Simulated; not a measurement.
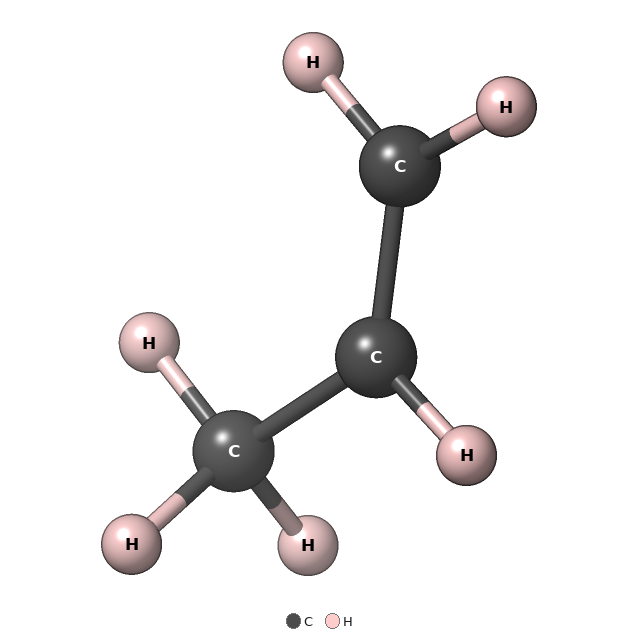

Rendered structure (ball-and-stick style).

The computed structure is the end point of a PBE0-D4/def2-TZVP optimisation.

**Count the atoms of each element.**

C₃H₆, 9 atoms: 3 carbon and 6 hydrogen.

**Give the symmetry (Schoenflies symbol).**

Cs.

**How many bonds of each kind are drawn?**

6 C–H, 2 C–C. Sticks follow a distance rule.

The parts below concern this one geometry. Atoms keep their numbers from picture to picture.

### Vibrations

Harmonic vibrations computed with RKS PBE0-D4/def2-TZVP at a stationary point of the same level.

**List the wavenumbers.**

21 modes: 209, 423, 593, 941, 942, 947, 1029, 1069, 1193, 1326, 1398, 1444, 1470, 1485, 1730, 3038, 3093, 3125, 3146, 3153, 3238 cm⁻¹.

### Electronic properties

Level of theory: RKS r2SCAN0-D4/def2-TZVPP.

**What is the dispersion correction?**

−3.1 kJ/mol.

### Charges

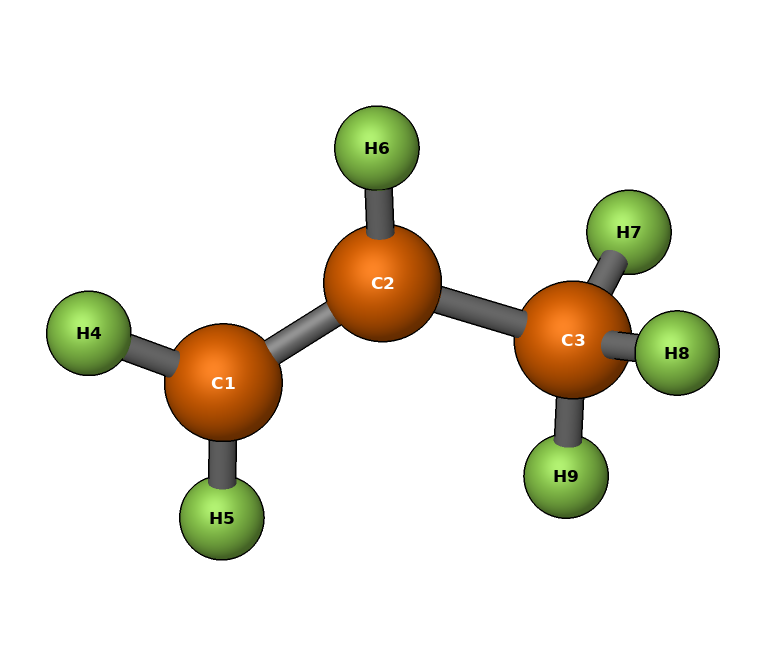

The questions are on Mulliken charges. Method: RKS PBE0-D4/def2-TZVP.

**Which atom carries the highest charge (most positive or least negative)?**

H7, H8 (0.13 e).

**And the lowest?**

C3 (−0.32 e).

Give the Mulliken charges atom by atom.

```csv
atom,value (e)
C1,−0.29
C2,−0.11
C3,−0.32
H4,0.12
H5,0.12
H6,0.11
H7,0.13
H8,0.13
H9,0.12
```

Mulliken values depend strongly on the basis set and can even reverse the polarity of a bond.

Wall-clock times with 9 atoms in the input: r2SCAN0-D4/def2-TZVPP, 1.9 s; PBE0-D4/def2-TZVP relaxation, 5.5 s; PBE0-D4/def2-TZVP vibrational analysis, 36 s. They ran on 4 threads (processor not recorded). The times give a sense of scale, and aren't a controlled comparison. The program was a development build.
